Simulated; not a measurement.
# SnOs: structure types compared

Which of 2 starting structures gives the lowest energy for SnOs? Each is relaxed alike.

Method: DFT PBE, scalar-relativistic, plane waves, PAW.

## (1) The system as given

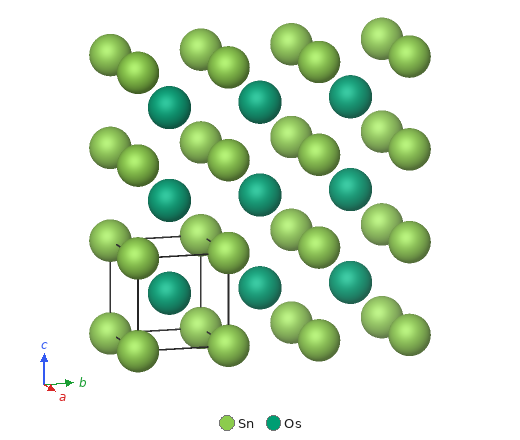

The starting structure, seen slightly off an axis (tin green, osmium teal). 1×3×3 cells are drawn. Atoms on the faces are drawn again on the opposite ones.

As a file:

```cif
data_structure
_symmetry_space_group_name_H-M 'Pm-3m'
_symmetry_Int_Tables_number 221
_cell_length_a 3.4222
_cell_length_b 3.4222
_cell_length_c 3.4222
_cell_angle_alpha 90.000
_cell_angle_beta 90.000
_cell_angle_gamma 90.000
_cell_volume 40.08
loop_
_atom_site_label
_atom_site_type_symbol
_atom_site_symmetry_multiplicity
_atom_site_Wyckoff_symbol
_atom_site_fract_x
_atom_site_fract_y
_atom_site_fract_z
_atom_site_occupancy
Sn1 Sn 1 a 0.00000 0.00000 0.00000 1
Os1 Os 1 b 0.50000 0.50000 0.50000 1
```

This is candidate A: caesium chloride type (Pm-3m, No. 221).

## (2) Quick check of gap, pressure and forces (candidate A)

File input.yaml:

```yaml
crystal:
  lattice:
    - [3.4222284267, 0.0, 0.0]
    - [0.0, 3.4222284267, 0.0]
    - [0.0, 0.0, 3.4222284267]
  atoms:
    - { symbol: Sn, position: [0.0, 0.0, 0.0] }
    - { symbol: Os, position: [0.5, 0.5, 0.5] }
basis:
  ecutwfc: 420
kpoints:
  mp_grid: { grid: [6, 6, 6] }
hamiltonian:
  xc: pbe
scf:
  occupations: { method: gaussian, width: 0.1 }
  lower_state_search: "off"
output:
  forces: true
  stress: true
  eigenvalues: true
```

Command:

```sh
$ dft run input.yaml --threads 1 --pin off --max-ram 2560MiB --backend cpu --events-out ev --progress --plain --runs-dir out
```

Log, cut to the lines that bear on the results:

```text
Warning: RAYON_NUM_THREADS=1 ignored (pool sized by the plan → 1); use --threads N
[...]
Pseudopotentials: kind: paw
Pseudopotential: Sn, paw, valence charge 14, recommended cutoff 420 eV (normal), Sn.paw
Pseudopotential: Os, paw, valence charge 16, recommended cutoff 420 eV (normal), Os.paw
Functional definition: PBE
[...]
Crystal: 2 atoms, lattice volume = 40.080 Å³
Basis set: ecut = 420 eV, 751 PW (Γ), exchange–correlation on 48×48×48 points (8 copies of the dense FFT grid, shifted against one another)
Bands: 19, of which v1, the nominal top of the filled ones, is band 15 counted from 1 (14 counted from 0)
Symmetry: 48 space group operations
Space group: Pm-3m (ITA 221), of the structure as read, at distance tolerance 3.4e-5 Å
[...]
SCF converged after 6 iterations
Free energy (F): -17407.484330 eV
[...]
E sigma→0 (E₀):  -17407.482584 eV
Entropy (-TS):   -0.003492 eV (-1.746 meV/atom)
Fermi energy:    16.269572 eV
[...]
--- Forces (eV/Å), atoms counted from 1 ---
  atom   1  Sn    -0.00000000    -0.00000000     0.00000000
  atom   2  Os    -0.00000000     0.00000000     0.00000000
[...]
--- Stress (GPa, compression-positive) ---
      -19.940455       0.000000       0.000000
        0.000000     -19.940455       0.000000
        0.000000      -0.000000     -19.940455
  P = ⅓ Tr σ = -19.9405 GPa (-199.405 kbar)
--- Band table (eV; the first three rows and the last of 20) ---
  k-point 0: bands = ["-69.4606", "-28.8804", "-28.8804", "-28.8804", "-5.3013", "-5.3013", "-5.1705", "-5.1705", "-5.1705", "5.0341", "13.2033", "13.2033", "15.7037", "15.7037", "15.7037", "18.4061", "18.4061", "18.4061", "21.1862"]
[...]
```

Run time: 1.2 s. Hardware: 1 thread of Arm Neoverse V1, shared host; peak memory 0.28 GiB.

From the probe: pressure -19.9 GPa, largest force 0.00 eV/Å, gap on this mesh none (metal). Stress or forces are large, so a loose relaxation on a coarse mesh comes first.

## (3) A loose first relaxation (candidate A)

input.yaml: that of step 2 with these lines changed.

```diff
@@ -21 +21,6 @@
   eigenvalues: true
+relax:
+  adjacent_minimum: "off"
+  f_tol: 0.04
+  max_steps: 70
+  cell: { stress_tol: 0.4 }
```

Command:

```sh
$ dft run input.yaml --threads 1 --pin off --max-ram 2560MiB --backend cpu --events-out ev --progress --plain --runs-dir out
```

Log:

```text
Warning: RAYON_NUM_THREADS=1 ignored (pool sized by the plan → 1); use --threads N
Engine: dft, aarch64-unknown-linux-gnu
[... 4 set-up lines as earlier in the session ...]
  parameter kappa = 0.804
  parameter beta = 0.06672455060314922
  exchange = pbe_x(kappa = kappa, mu = beta*pi^2/3)
  correlation = pbe_c(beta = beta)
Crystal: 2 atoms, lattice volume = 40.080 Å³
Basis set: ecut = 420 eV, 751 PW (Γ), exchange–correlation on 48×48×48 points (8 copies of the dense FFT grid, shifted against one another)
Bands: 19, of which v1, the nominal top of the filled ones, is band 15 counted from 1 (14 counted from 0)
[... 2 set-up lines as earlier in the session ...]
k-points: 20 of 216
Non-local potential: Sn, projectors of the file, l = 0: 2, l = 1: 2, l = 2: 2, l = 3: 2
Non-local potential: Os, projectors of the file, l = 0: 3, l = 1: 2, l = 2: 2, l = 3: 1
PAW form: soft (Blöchl's): semilocal exchange-correlation on the pseudo side does not see the compensation charge
PAW one-centre angular grid: Sn, 590 points (default); XC on 64 Gauss nodes
PAW one-centre angular grid: Os, 590 points (default); XC on 64 Gauss nodes
Initial density: superposition of atomic densities (neutral atoms: chi_scale 0, normalization atom), corrected by the library's trained network
Initial wavefunctions: pseudopotential atomic-orbital guess
Functional: x = pbe(κ = 0.804, μ = 0.2195149727645171), c = pbe(β = 0.06672455060314922)
SCF iter   1: F=—  HF=-17407.485493 eV  |F-HF|=—  |Δ(HF+E_count)|=         —  Δρ=3.42e-3  dr2=4.60e-3  ethr=1.77e-3  ⟨swp⟩=5.5  Hψ=1664  notcnv=0
preconditioner: auto → Kerker (q_TF=auto, 2.600 Å⁻¹)  [metal: Δε(μ)=0.060 eV  Ē_g=14.956 eV  σ=0.100 eV  W_gap=0.33  n_scr=18 (ndim 8)  ℏωp=27.5 eV  f_vac=0.000  D(μ)=0.66/eV (n_scr^D=0)]
SCF iter   2: F=—  HF=-17407.484364 eV  |F-HF|=—  |Δ(HF+E_count)|=   1.13e-3  Δρ=2.12e-3  dr2=1.49e-3  ethr=1.53e-5  ⟨swp⟩=1.9  Hψ=628  notcnv=0
SCF iter   3: F=—  HF=-17407.484384 eV  |F-HF|=—  |Δ(HF+E_count)|=   1.98e-5  Δρ=4.90e-4  dr2=1.54e-4  ethr=4.98e-6  ⟨swp⟩=2.5  Hψ=492  notcnv=0
SCF iter   4: F=—  HF=-17407.484355 eV  |F-HF|=—  |Δ(HF+E_count)|=   2.93e-5  Δρ=1.48e-4  dr2=6.29e-6  ethr=5.14e-7  ⟨swp⟩=1.8  Hψ=420  notcnv=0
SCF iter   5: F=—  HF=-17407.484330 eV  |F-HF|=—  |Δ(HF+E_count)|=   2.48e-5  Δρ=2.01e-5  dr2=8.39e-8  ethr=2.10e-8  ⟨swp⟩=2.8  Hψ=647  notcnv=0
SCF iter   6: F=-17407.484330 eV  HF=-17407.484330 eV  |F-HF|=2.92e-9  |Δ(HF+E_count)|=   1.31e-8  Δρ=4.78e-6  dr2=4.73e-9  ethr=2.80e-10  ⟨swp⟩=5.0  Hψ=1461  notcnv=0
SCF 1 converged in 6 iterations: F = -17407.484330 eV  dr2 = 4.73e-9
relax step   1: F+E_penalty+E_count = -17407.48433002 eV  Δ(F+E_penalty+E_count) = +0.000e0 eV  max|allowed force component| = 2.031e-29 eV/Å  Δτ_max = 0.0000 Å  P = -19.940 GPa  Ω = 40.080 Å³  (6 SCF iters, dr2 threshold 1.00e-7 eV, accepted)
Crystal: 2 atoms, lattice volume = 34.619 Å³
Basis set: ecut = 420 eV, 691 PW (Γ), exchange–correlation on 48×48×48 points (8 copies of the dense FFT grid, shifted against one another)
Initial density: handed on by an earlier stage of this run
Initial wavefunctions: those handed on with the density
iter 1 solved again at ethr=2.88e-5 eV; its pass at ethr=3.10e-3 eV (dr2=8.63e-3 eV) is discarded
SCF iter   1: F=—  HF=-17407.891699 eV  |F-HF|=—  |Δ(HF+E_count)|=         —  Δρ=5.58e-3  dr2=9.06e-3  ethr=2.88e-5  ⟨swp⟩=2.4  Hψ=2298  notcnv=0
preconditioner: auto → none  [insulator: Δε(μ)=0.358 eV  Ē_g=15.863 eV  σ=0.100 eV  W_gap=0.94  n_scr=6 (ndim 8)  ℏωp=29.6 eV  f_vac=0.000  D(μ)=0.57/eV (n_scr^D=0)  ε∞_Penn≈4.5]
SCF iter   2: F=—  HF=-17407.890105 eV  |F-HF|=—  |Δ(HF+E_count)|=   1.59e-3  Δρ=2.74e-3  dr2=1.54e-3  ethr=2.88e-5  ⟨swp⟩=1.1  Hψ=383  notcnv=0
SCF iter   3: F=—  HF=-17407.890017 eV  |F-HF|=—  |Δ(HF+E_count)|=   8.72e-5  Δρ=2.38e-4  dr2=9.83e-6  ethr=5.15e-6  ⟨swp⟩=2.5  Hψ=563  notcnv=0
SCF iter   4: F=—  HF=-17407.890006 eV  |F-HF|=—  |Δ(HF+E_count)|=   1.11e-5  Δρ=7.56e-5  dr2=1.65e-6  ethr=3.28e-8  ⟨swp⟩=2.0  Hψ=596  notcnv=0
iter 5 did not close the SCF: its close was put off for the readings that it lacked (scf_convergence_deferred on its scf_iter line)
SCF iter   5: F=-17407.890006 eV  HF=-17407.890006 eV  |F-HF|=7.94e-9  |Δ(HF+E_count)|=   1.15e-7  Δρ=1.23e-5  dr2=2.62e-8  ethr=5.52e-9  ⟨swp⟩=2.5  Hψ=587  notcnv=0
SCF iter   6: F=-17407.890006 eV  HF=-17407.890006 eV  |F-HF|=1.35e-10  |Δ(HF+E_count)|=  1.82e-10  Δρ=2.07e-6  dr2=6.60e-10  ethr=8.74e-11  ⟨swp⟩=2.1  Hψ=1364  notcnv=0
SCF 2 converged in 6 iterations: F = -17407.890006 eV  dr2 = 6.60e-10
relax step   2: F+E_penalty+E_count = -17407.89000611 eV  Δ(F+E_penalty+E_count) = -4.057e-1 eV  max|allowed force component| = 5.423e-30 eV/Å  Δτ_max = 0.0000 Å  P = -0.556 GPa  Ω = 34.619 Å³  energy of the carried Pulay correction = +2.602e-3 eV  (6 SCF iters, dr2 threshold 2.00e-7 eV, accepted)
Crystal: 2 atoms, lattice volume = 34.484 Å³
iter 1 solved again at ethr=2.73e-8 eV; its pass at ethr=3.10e-3 eV (dr2=8.18e-6 eV) is discarded
SCF iter   1: F=—  HF=-17407.890236 eV  |F-HF|=—  |Δ(HF+E_count)|=         —  Δρ=1.71e-4  dr2=1.08e-5  ethr=2.73e-8  ⟨swp⟩=2.9  Hψ=2096  notcnv=0
preconditioner: auto → none  [insulator: Δε(μ)=0.336 eV  Ē_g=15.927 eV  σ=0.100 eV  W_gap=0.92  n_scr=6 (ndim 8)  ℏωp=29.7 eV  f_vac=0.000  D(μ)=0.55/eV (n_scr^D=0)  ε∞_Penn≈4.5]
SCF iter   2: F=—  HF=-17407.890229 eV  |F-HF|=—  |Δ(HF+E_count)|=   7.20e-6  Δρ=8.27e-5  dr2=1.58e-6  ethr=2.73e-8  ⟨swp⟩=1.4  Hψ=401  notcnv=0
iter 3 did not close the SCF: its close was put off for the readings that it lacked (scf_convergence_deferred on its scf_iter line)
SCF iter   3: F=-17407.890229 eV  HF=-17407.890229 eV  |F-HF|=8.91e-10  |Δ(HF+E_count)|=   9.79e-8  Δρ=8.66e-6  dr2=1.25e-8  ethr=5.28e-9  ⟨swp⟩=2.3  Hψ=556  notcnv=0
iter 4 did not close the SCF: its close was put off for the readings that it lacked (scf_convergence_deferred on its scf_iter line)
SCF iter   4: F=-17407.890229 eV  HF=-17407.890229 eV  |F-HF|=9.90e-10  |Δ(HF+E_count)|=   3.34e-9  Δρ=2.51e-6  dr2=1.80e-9  ethr=4.16e-11  ⟨swp⟩=2.0  Hψ=586  notcnv=0
iter 5 did not close the SCF: its close was put off for the readings that it lacked (scf_convergence_deferred on its scf_iter line)
SCF iter   5: F=-17407.890229 eV  HF=-17407.890229 eV  |F-HF|=1.46e-11  |Δ(HF+E_count)|=  1.24e-10  Δρ=1.82e-7  dr2=5.11e-12  ethr=6.00e-12  ⟨swp⟩=2.0  Hψ=516  notcnv=0
SCF iter   6: F=-17407.890229 eV  HF=-17407.890229 eV  |F-HF|=1.46e-11  |Δ(HF+E_count)|=  7.28e-12  Δρ=2.88e-8  dr2=1.23e-13  ethr=1.00e-12  ⟨swp⟩=1.1  Hψ=844  notcnv=0
SCF 3 converged in 6 iterations: F = -17407.890229 eV  dr2 = 1.23e-13
relax step   3: F+E_penalty+E_count = -17407.89022853 eV  Δ(F+E_penalty+E_count) = -2.224e-4 eV  max|allowed force component| = 1.972e-30 eV/Å  Δτ_max = 0.0000 Å  P = +0.194 GPa  Ω = 34.484 Å³  energy of the carried Pulay correction = +2.671e-3 eV  (6 SCF iters, dr2 threshold 2.00e-7 eV, accepted)
Initial wavefunctions: pseudopotential atomic-orbital guess (no wavefunctions were taken with the density)
iter 1 solved again at ethr=2.78e-8 eV; its pass at ethr=3.10e-3 eV (dr2=8.34e-6 eV) is discarded
SCF iter   1: F=—  HF=-17407.887023 eV  |F-HF|=—  |Δ(HF+E_count)|=         —  Δρ=3.12e-4  dr2=4.92e-6  ethr=2.78e-8  ⟨swp⟩=3.1  Hψ=2607  notcnv=0
preconditioner: auto → none  [insulator: Δε(μ)=0.335 eV  Ē_g=15.929 eV  σ=0.100 eV  W_gap=0.91  n_scr=6 (ndim 8)  ℏωp=29.7 eV  f_vac=0.000  D(μ)=0.55/eV (n_scr^D=0)  ε∞_Penn≈4.5]
SCF iter   2: F=—  HF=-17407.887029 eV  |F-HF|=—  |Δ(HF+E_count)|=   5.80e-6  Δρ=1.49e-4  dr2=1.01e-6  ethr=1.64e-8  ⟨swp⟩=2.0  Hψ=560  notcnv=0
SCF iter   3: F=—  HF=-17407.887019 eV  |F-HF|=—  |Δ(HF+E_count)|=   1.07e-5  Δρ=1.90e-5  dr2=2.25e-8  ethr=3.37e-9  ⟨swp⟩=2.0  Hψ=652  notcnv=0
SCF iter   4: F=—  HF=-17407.887019 eV  |F-HF|=—  |Δ(HF+E_count)|=   3.04e-8  Δρ=3.90e-6  dr2=2.40e-9  ethr=7.51e-11  ⟨swp⟩=2.0  Hψ=594  notcnv=0
iter 5 did not close the SCF: its close was put off for the readings that it lacked (scf_convergence_deferred on its scf_iter line)
SCF iter   5: F=-17407.887019 eV  HF=-17407.887019 eV  |F-HF|=0.00e0  |Δ(HF+E_count)|=  5.78e-10  Δρ=6.35e-7  dr2=5.71e-11  ethr=7.99e-12  ⟨swp⟩=2.5  Hψ=581  notcnv=0
SCF iter   6: F=-17407.887019 eV  HF=-17407.887019 eV  |F-HF|=3.64e-12  |Δ(HF+E_count)|=  1.09e-11  Δρ=3.48e-8  dr2=2.49e-13  ethr=1.00e-12  ⟨swp⟩=2.1  Hψ=1140  notcnv=0
SCF 4 converged in 6 iterations: F = -17407.887019 eV  dr2 = 2.49e-13
relax step   4: F+E_penalty+E_count = -17407.88701857 eV  Δ(F+E_penalty+E_count) = +3.210e-3 eV  max|allowed force component| = 4.470e-30 eV/Å  Δτ_max = 0.0000 Å  P = +0.219 GPa  Ω = 34.484 Å³  stress off target by 2.19e-1 GPa  SCF on the basis re-selected at this cell (its energy is not comparable with the rows above)  (6 SCF iters)
basis re-selected at this cell: Δ(F+E_penalty+E_count) = +3.210e-3 eV, ΔP = +0.025 GPa vs the last step (what re-selecting the basis moved, of the pressure what is left beyond the Pulay correction that the steps carried, after the strain that the cell walked since its last selection, with what the two solves' SCF thresholds leave and, on support functions, any second-order correction that the steps lacked; it is no measure of the basis error at this ecutwfc). This SCF's stress stands 2.19e-1 GPa from its target on what of the cell is left free (relax.cell.stress_tol is 4.00e-1 GPa) and its largest allowed force component is 4.47e-30 eV/Å (relax.f_tol is 4.00e-2 eV/Å): within both
SCF converged after 6 iterations
Free energy (F): -17407.887019 eV
Harris-Foulkes:  -17407.887019 eV  (|F-HF|=3.64e-12)
Internal energy: -17407.884258 eV  (E = F + TS)
E sigma→0 (E₀):  -17407.885638 eV
Entropy (-TS):   -0.002760 eV (-1.380 meV/atom)
Fermi energy:    19.980349 eV
--- Per-component energies (eV) ---
  E_band       = -119.753849
  E_kinetic    = 755.891904
  E_local      = -1503.654769  (includes V_loc(G=0)·N_el)
  E_nonlocal   = -33.626009
  E_hartree    = 807.490143
  E_xc         = -649.397473
  E_vxc        = -380.712677  (∫ρ·V_xc dr)
  E_paw        = -13153.116511  (= ΣΔE_a)
  E_vpaw       = -572.632505  (= ΣTr[D̂ρ^β])
  E_aug_tail   = -0.000073  (compensation charges beyond the density's cutoff)
  E_ewald      = -3631.471471
  E_smearing   = -0.002760  (= −TS)
  E_closure    = -0.000000  (closes the sum)
  Σ components = -17407.887019   (vs F -17407.887019, Δ=0.00e0)
--- Forces (eV/Å), atoms counted from 1 ---
  atom   1  Sn     0.00000000    -0.00000000     0.00000000
  atom   2  Os    -0.00000000     0.00000000    -0.00000000
  max |Σ_I F_I| component: 8.15e-30 eV/Å
--- Stress (GPa, compression-positive) ---
        0.219231      -0.000000       0.000000
       -0.000000       0.219231      -0.000000
        0.000000      -0.000000       0.219231
  P = ⅓ Tr σ = 0.2192 GPa (2.192 kbar)
--- Band table (eV; the first three rows and the last of 20) ---
  k-point 0: bands = ["-66.2092", "-25.6615", "-25.6615", "-25.6615", "-2.1621", "-2.1621", "-1.9454", "-1.9454", "-1.9454", "7.0699", "15.8082", "15.8082", "18.9825", "18.9825", "18.9825", "21.9286", "21.9286", "21.9286", "26.3456"]
  k-point 1: bands = ["-66.2086", "-25.6833", "-25.6599", "-25.6599", "-2.1564", "-2.1087", "-1.9582", "-1.9582", "-1.9417", "7.5442", "15.5988", "15.8749", "18.1543", "18.1543", "18.9738", "20.2164", "23.2611", "23.2611", "27.7107"]
  k-point 2: bands = ["-66.2074", "-25.7269", "-25.6568", "-25.6568", "-2.1450", "-2.0014", "-1.9838", "-1.9838", "-1.9343", "8.9155", "13.8229", "16.0161", "17.1716", "17.1716", "18.9563", "19.7421", "25.7964", "25.7964", "27.6437"]
  k-point 19: bands = ["-66.2021", "-25.7310", "-25.7310", "-25.7310", "-2.0686", "-2.0686", "-2.0686", "-1.8160", "-1.8160", "13.8065", "13.8065", "13.8065", "16.1018", "20.2368", "20.2368", "22.2191", "22.2191", "22.2191", "23.6592"]
--- Relaxed structure (3 steps of the walk, 3 accepted, 1 SCFs on fresh bases) ---
  F+E_penalty+E_count = -17407.88701857 eV   max|allowed force component| = 4.470e-30 eV/Å   (the final SCF, on the basis selected at the relaxed cell)
  cell:  # Å, volume = 34.4841 Å³
    - [3.2549159930186824, -1.4765462906968807e-33, 3.851859888774472e-34]
    - [-1.6049416203226963e-33, 3.254915993018683, 0.0]
    - [3.851859888774472e-34, 0.0, 3.254915993018683]
  atoms:
    - { symbol: Sn, position: [2.8138535834754595e-35, -4.689755972458166e-36, 5.331635261946492e-49] }
    - { symbol: Os, position: [0.5, 0.49999999999999994, 0.49999999999999994] }
```

Run time: 4.6 s. Hardware: 1 thread of Arm Neoverse V1, shared host; peak memory 0.3 GiB.

Relaxation path:

| step | E - E(step 1) (eV/cell) | largest force component (eV/Å) | pressure (GPa) | volume (Å³) |
| --- | --- | --- | --- | --- |
| 1 | 0.0000 | 0.0000 | -19.94 | 40.08 |
| 2 | -0.4057 | 0.0000 | -0.56 | 34.62 |
| 3 | -0.4059 | 0.0000 | 0.19 | 34.48 |
| 4 | -0.4027 | 0.0000 | 0.22 | 34.48 |

Step 1 is the start. Step 4 repeats the geometry before it on a plane-wave basis chosen anew for that cell, so its energy need not be comparable with the rows above.

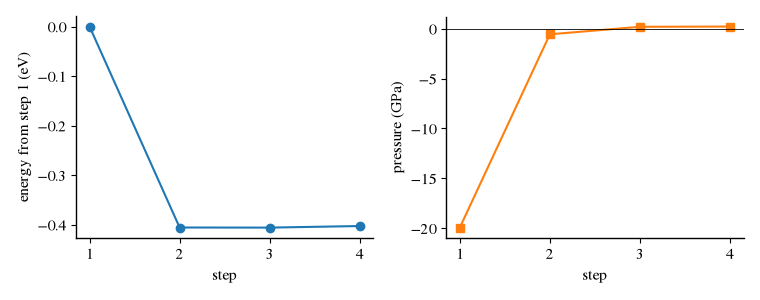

Energy and pressure along the relaxation.

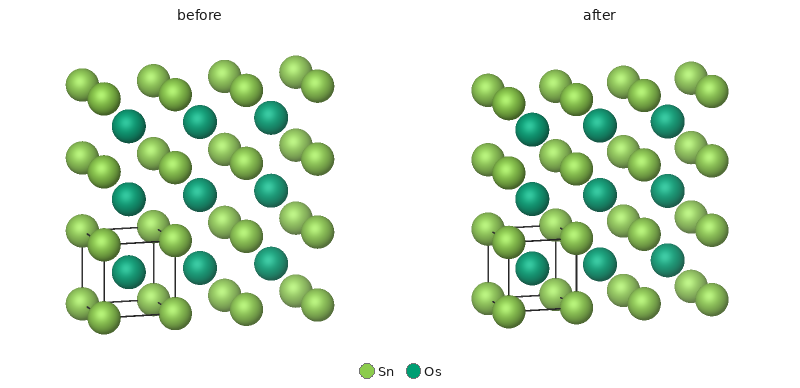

Before and after, at one scale.

|  | before | after | change |
| --- | --- | --- | --- |
| a (Å) | 3.422 | 3.255 | -4.9 % |
| b (Å) | 3.422 | 3.255 | -4.9 % |
| c (Å) | 3.422 | 3.255 | -4.9 % |
| volume (Å³/atom) | 20.04 | 17.24 | -14.0 % |
| shortest distance (Å) | 2.964 | 2.819 | -4.9 % |
| space group (0.01 Å) | Pm-3m | Pm-3m | same |

The run keeps the 48 symmetry operations of the start, so it could not have lowered the symmetry.

## (4) Full relaxation (candidate A)

File input.yaml:

```yaml
crystal:
  lattice:
    - [3.254915993, 0.0, 0.0]
    - [0.0, 3.254915993, 0.0]
    - [0.0, 0.0, 3.254915993]
  atoms:
    - { symbol: Sn, position: [0.0, 0.0, 0.0] }
    - { symbol: Os, position: [0.5, 0.5, 0.5] }
basis:
  ecutwfc: 420
kpoints:
  mp_grid: { grid: [18, 18, 18] }
hamiltonian:
  xc: pbe
scf:
  occupations: { method: gaussian, width: 0.1 }
output:
  forces: true
  stress: true
  eigenvalues: true
relax:
  adjacent_minimum: "off"
  f_tol: 0.01
  max_steps: 80
  cell: { stress_tol: 0.05 }
```

Command:

```sh
$ dft run input.yaml --threads 1 --pin off --max-ram 2560MiB --backend cpu --events-out ev --progress --plain --runs-dir out
```

Log, cut to the lines that bear on the results:

```text
Warning: RAYON_NUM_THREADS=1 ignored (pool sized by the plan → 1); use --threads N
[...]
[... 4 set-up lines as earlier in the session ...]
[...]
Crystal: 2 atoms, lattice volume = 34.484 Å³
[...]
  F+E_penalty+E_count = -17407.86383882 eV   max|allowed force component| = 1.150e-30 eV/Å   (the final SCF, on the basis selected at the relaxed cell)
  cell:  # Å, volume = 34.4433 Å³
    - [3.2536304683672563, 3.209883240645393e-35, 6.419766481290786e-35]
    - [3.209883240645393e-35, 3.2536304683672563, 0.0]
    - [3.209883240645393e-35, 0.0, 3.2536304683672563]
  atoms:
    - { symbol: Sn, position: [-5.745839720074497e-48, -2.2422789151510232e-48, 1.463023860841312e-98] }
    - { symbol: Os, position: [0.5, 0.5, 0.5] }
```

Run time: 35 s. Hardware: 1 thread of Arm Neoverse V1, shared host; peak memory 0.42 GiB.

The steps of the relaxation:

```
step  E - E(step 1) (eV/cell)  largest force component (eV/Å)  pressure (GPa)  volume (Å³)
   1                   0.0000                          0.0000           -0.23        34.48
   2                   0.0001                          0.0000            0.60        34.34
   3                  -0.0001                          0.0000            0.00        34.44
   4                   0.0000                          0.0000            0.00        34.44
```

Step 1 is the start. Step 4 repeats the geometry before it on a plane-wave basis chosen anew for that cell, so its energy need not be comparable with the rows above. Step 2 was tried and not accepted.

|  | before | after | change |
| --- | --- | --- | --- |
| a (Å) | 3.255 | 3.254 | 0.0 % |
| b (Å) | 3.255 | 3.254 | 0.0 % |
| c (Å) | 3.255 | 3.254 | 0.0 % |
| volume (Å³/atom) | 17.24 | 17.22 | -0.1 % |
| shortest distance (Å) | 2.819 | 2.818 | 0.0 % |
| space group (0.01 Å) | Pm-3m | Pm-3m | same |

Forces and stress were held to the start's 48 operations: a distortion of lower symmetry was not tested.

## (5) Candidate B: CuAu (L1_0) type (P4/mmm, No. 123)

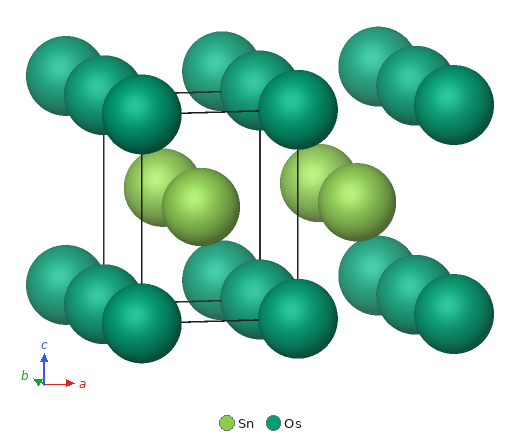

The start of candidate B, seen slightly off an axis (tin green, osmium teal); 2×2×1 cells, with atoms on the faces drawn twice.

```xyz
2
Lattice="3.1470 0.0000 0.0000 0.0000 3.1470 0.0000 0.0000 0.0000 4.1249" Properties=species:S:1:pos:R:3 pbc="T T T"
Sn    1.5735    1.5735    2.0624
Os    0.0000    0.0000    0.0000
```

[end of part 1 of 3]
